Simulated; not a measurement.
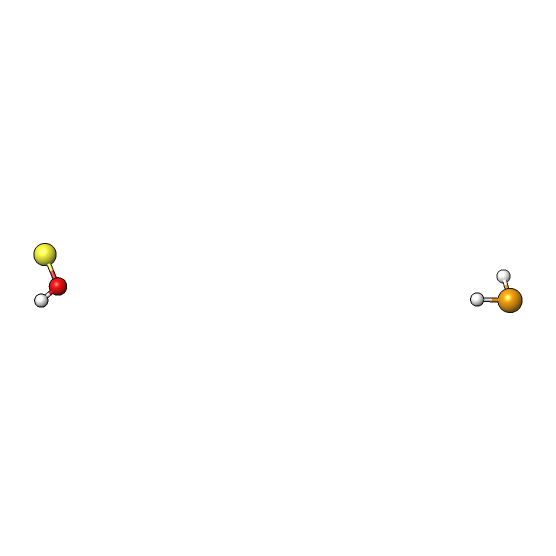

The picture shows a molecular structure as a ball-and-stick model. Colours: sulfur yellow, oxygen red, selenium orange, hydrogen white.

Charge +1, singlet. The computed structure is the end point of a PBE0-D4/def2-TZVP optimisation. No frequency run is at hand to confirm it as a minimum.

Which formula does it have?

Answer. H3OSSe(+), 6 atoms: 3 hydrogen, 1 oxygen, 1 sulfur and 1 selenium. Judged by distances it falls into 2 fragments: HOS, H2Se.

How many bonds of each kind are drawn?

Answer. 2 Se–H, 1 O–S, 1 O–H. Sticks follow a distance rule.

The PBE0-D4/def2-TZVP run behind this (6 atoms in its input) took 57 s (wall time) on 2 threads of Arm Neoverse V1. The host was shared, and the program was a development build.
